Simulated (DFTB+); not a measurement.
# C₂H₄SZn: excited-state calculation

- system: C₂H₄SZn, SMILES [CH3][Zn][CH]=S
- method: DFTB2, R-SCC (DFTB+ 25.1)

The geometry comes from this level: GFN2-xTB.

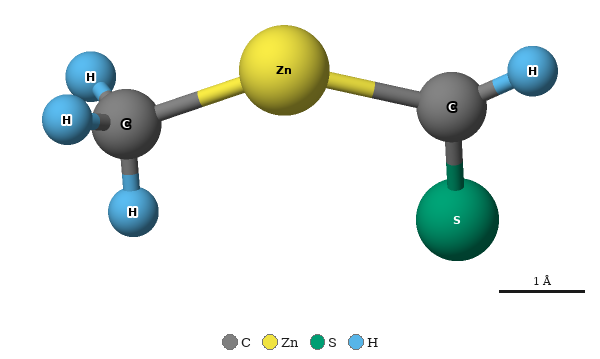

Figure 1. The input geometry (ball-and-stick view, seen at a tilt). Sticks mark near contacts. Bond lengths as drawn: C–H 1.08 to 1.09 Å, C–S 1.62 Å and C–Zn 2.03 to 2.05 Å.

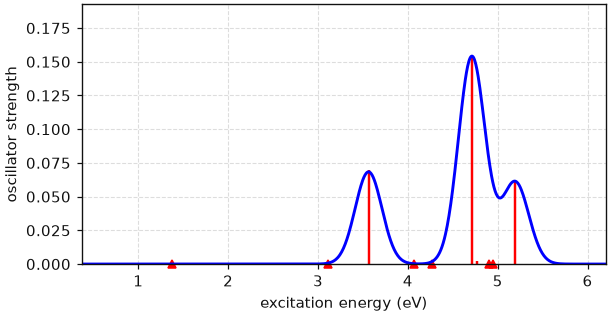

Figure 2. Computed excitations as sticks (degenerate states added up, dark ones marked on the axis), with a Gaussian envelope of 0.35 eV full width at half maximum, scaled to the tallest. Of the 10 states the lowest lies at 1.38 eV (f = 0.000); the strongest line is at 4.71 eV, or 263 nm (f = 0.154).

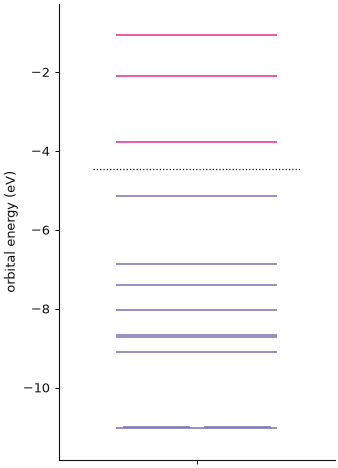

Figure 3. Orbital energies near the frontier; the dotted line parts filled from empty levels, and levels within 0.02 eV of each other stand side by side. Highest filled −5.14 eV, lowest empty −3.76 eV, 1.38 eV apart.

The input and output of the run follow.

### The input (dftb_in.hsd)
```
Geometry {
  TypeNames {
    "C" "Zn" "S" "H"
  }
  TypesAndCoordinates [Angstrom] {
    1 -0.788260 1.383500 0.536770
    2 0.729170 0.281250 -0.238980
    1 1.244760 -1.638940 -0.757930
    3 -0.013660 -2.595670 -0.399090
    4 -1.363720 1.869080 -0.244820
    4 -0.470530 2.146900 1.237710
    4 -1.444790 0.693530 1.060370
    4 2.107020 -2.139670 -1.194040
  }
}

Hamiltonian = DFTB {
  SCC = Yes
  SlaterKosterFiles = Type2FileNames {
    Prefix = "slakos/"
    Separator = ""
    Suffix = ".spl"
    LowerCaseTypeName = Yes
  }
  MaxAngularMomentum {
    C = "p"
    Zn = "d"
    S = "d"
    H = "s"
  }
  SCCTolerance = 1e-08
}

ExcitedState {
  Casida {
    NrOfExcitations = 10
    Symmetry = Singlet
    Diagonaliser = Arpack {}
  }
}

Options {
  WriteResultsTag = Yes
}

InputVersion = 25.1
```

Run as:
```bash
dftb+ > output.log
```

### Log
```
|  DFTB+ development version (commit: a23bfb2)

Reading input file 'dftb_in.hsd'
Parser version: 14

--------------------------------------------------------------------------------
Reading SK-files:
./slakos/cc.spl
./slakos/czn.spl
./slakos/cs.spl
./slakos/ch.spl
./slakos/znzn.spl
./slakos/zns.spl
./slakos/znh.spl
./slakos/ss.spl
./slakos/sh.spl
./slakos/hh.spl
Done.

Processed input in HSD format written to 'dftb_pin.hsd'

Starting initialization...
--------------------------------------------------------------------------------
OpenMP threads:              1
Chosen random seed:          242693337
Current stacksize:           unlimited
Mode:                        Static calculation
Self consistent charges:     Yes
SCC-tolerance:                 0.100000E-07
Max. scc iterations:                    100
Shell resolved Hubbard:      No
Spin polarisation:           No
Nr. of up electrons:            15.000000
Nr. of down electrons:          15.000000
Periodic boundaries:         No
Electronic solver:           Relatively robust
Casida solver:               Arpack
Mixer:                       Broyden mixer
Mixing parameter:                  0.200000
Nr. of chrg. vec. in memory:            100
Max. SCC-cycles:                        100
Electronic temperature:              0.100000E-07 H      0.272114E-06 eV
Initial charges:             Set automatically (system chrg:   0.000E+00)
Included shells:             C:  s, p
                            Zn:  s, p, d
                             S:  s, p, d
                             H:  s
Extra options:
                             Mulliken analysis

--------------------------------------------------------------------------------

***  Geometry step: 0

 iSCC Total electronic   Diff electronic      SCC error
    1   -0.11705552E+02    0.00000000E+00    0.68374783E+00
    2   -0.11720301E+02   -0.11705552E+02    0.43501750E+00
    3   -0.11725871E+02   -0.14749141E-01    0.12351009E+00
    4   -0.11726484E+02   -0.55698696E-02    0.26385388E-01
    5   -0.11726492E+02   -0.61276184E-03    0.18142850E-01
    6   -0.11726509E+02   -0.82808888E-05    0.44828277E-02
    7   -0.11726510E+02   -0.16420864E-04    0.93894027E-03
    8   -0.11726510E+02   -0.18358070E-05    0.19275844E-03
    9   -0.11726510E+02   -0.73411545E-07    0.20219222E-05
   10   -0.11726510E+02   -0.31188527E-08    0.19213413E-05
   11   -0.11726510E+02   -0.41211479E-12    0.55988908E-07
   12   -0.11726510E+02   -0.32152059E-12    0.15778805E-08

Total Energy:                      -11.6370159329 H         -316.6593 eV
Extrapolated to 0K:                -11.6370159329 H         -316.6593 eV
Total Mermin free energy:          -11.6370159329 H         -316.6593 eV
Force related energy:              -11.6370159329 H         -316.6593 eV

--------------------------------------------------------------------------------
--------------------------------------------------------------------------------
SCC                                    +       0.00 ( 45.4%)       0.01 ( 73.7%)
--------------------------------------------------------------------------------
Missing                                +       0.00 ( 54.6%)       0.00 ( 26.3%)
Total                                  =       0.01 (100.0%)       0.02 (100.0%)
--------------------------------------------------------------------------------
```

### File detailed.out
```
Fermi distribution function

Calculation with static geometry

********************************************************************************
 iSCC Total electronic   Diff electronic      SCC error
   12   -0.11726510E+02   -0.32152059E-12    0.15778805E-08
********************************************************************************

 Total charge:    -0.00000000

 Atomic gross charges (e)
 Atom           Charge
    1      -0.38822580
    2       0.37343196
    3      -0.15375998
    4      -0.14342756
    5       0.07345593
    6       0.07137379
    7       0.07868518
    8       0.08846648

Nr. of electrons (up):     30.00000000
Atom populations (up)
 Atom       Population
    1       4.38822580
    2      11.62656804
    3       4.15375998
    4       6.14342756
    5       0.92654407
    6       0.92862621
    7       0.92131482
    8       0.91153352

l-shell populations (up)
 Atom Sh.   l       Population
    1   1   0       1.33959320
    1   2   1       3.04863260
    2   1   0       1.08309691
    2   2   1       0.60689323
    2   3   2       9.93657790
    3   1   0       1.40791746
    3   2   1       2.74584253
    4   1   0       1.83851716
    4   2   1       4.21092041
    4   3   2       0.09398999
    5   1   0       0.92654407
    6   1   0       0.92862621
    7   1   0       0.92131482
    8   1   0       0.91153352

Orbital populations (up)
 Atom Sh.   l   m       Population  Label
    1   1   0   0       1.33959320  s
    1   2   1  -1       1.00580286  p_y
    1   2   1   0       0.99872970  p_z
    1   2   1   1       1.04410005  p_x
    2   1   0   0       1.08309691  s
    2   2   1  -1       0.26078208  p_y
    2   2   1   0       0.10851140  p_z
    2   2   1   1       0.23759976  p_x
    2   3   2  -2       1.97536496  d_xy
    2   3   2  -1       1.98745392  d_yz
    2   3   2   0       1.99176109  d_z2
    2   3   2   1       1.99209215  d_xz
    2   3   2   2       1.98990578  d_x2-y2
    3   1   0   0       1.40791746  s
    3   2   1  -1       1.03531828  p_y
    3   2   1   0       0.80629829  p_z
    3   2   1   1       0.90422596  p_x
    4   1   0   0       1.83851716  s
    4   2   1  -1       1.59579781  p_y
    4   2   1   0       1.24037084  p_z
    4   2   1   1       1.37475175  p_x
    4   3   2  -2       0.01348095  d_xy
    4   3   2  -1       0.01393665  d_yz
    4   3   2   0       0.00504977  d_z2
    4   3   2   1       0.02032906  d_xz
    4   3   2   2       0.04119356  d_x2-y2
    5   1   0   0       0.92654407  s
    6   1   0   0       0.92862621  s
    7   1   0   0       0.92131482  s
    8   1   0   0       0.91153352  s

Fermi level:                        -0.1634839098 H           -4.4486 eV
Band energy:                       -11.4258518505 H         -310.9132 eV
TS:                                  0.0000000000 H            0.0000 eV
Band free energy (E-TS):           -11.4258518505 H         -310.9132 eV
Extrapolated E(0K):                -11.4258518505 H         -310.9132 eV
Input / Output electrons (q):     30.0000000000     30.0000000000

Energy H0:                         -11.7373159730 H         -319.3886 eV
Energy SCC:                          0.0108055521 H            0.2940 eV
Total Electronic energy:           -11.7265104209 H         -319.0946 eV
Repulsive energy:                    0.0894944879 H            2.4353 eV
Total energy:                      -11.6370159329 H         -316.6593 eV
Extrapolated to 0:                 -11.6370159329 H         -316.6593 eV
Total Mermin free energy:          -11.6370159329 H         -316.6593 eV
Force related energy:              -11.6370159329 H         -316.6593 eV

Non-constrained calculation

SCC converged

Dipole moment:    0.61953428    0.65766282   -0.14303613 au
Dipole moment:    1.57469920    1.67161229   -0.36356162 Debye
```

### File band.out
```
 KPT            1  SPIN            1  KWEIGHT    1.0000000000000000
     1    -18.1132  2.00000
     2    -15.0485  2.00000
     3    -13.1943  2.00000
     4    -11.1114  2.00000
     5    -11.0476  2.00000
     6    -11.0323  2.00000
     7    -10.9953  2.00000
     8    -10.9923  2.00000
     9     -9.0975  2.00000
    10     -8.7187  2.00000
    11     -8.6620  2.00000
    12     -8.0332  2.00000
    13     -7.4044  2.00000
    14     -6.8693  2.00000
    15     -5.1367  2.00000
    16     -3.7605  0.00000
    17     -2.0980  0.00000
    18     -1.0660  0.00000
    19     -0.3804  0.00000
    20      1.3021  0.00000
    21      1.6846  0.00000
    22      2.1209  0.00000
    23      2.8377  0.00000
    24      4.6042  0.00000
    25      8.1759  0.00000
    26     10.0608  0.00000
    27     10.1413  0.00000
    28     12.5013  0.00000
    29     15.6826  0.00000
    30     27.5442  0.00000
```

### Summary

| quantity | value |
| --- | --- |
| outcome | converged |
| Mermin free energy | −11.637016 hartree |
| basis functions | 30 |
| HOMO | −5.14 eV |
| LUMO | −3.76 eV |
| dipole moment | 2.33 D |
| lowest excitation | 1.38 eV |
| hardware | 1 thread of AMD EPYC (Zen 5), 32 GiB of memory available, shared host |
| peak memory | 0.072 GiB |

### Remarks

Settings chosen away from the usual ones: roots.

The DFTB+ run behind this (8 atoms in its input) took 0.08 s on one thread of AMD EPYC 9R45 (Zen 5). The machine was shared with other jobs.
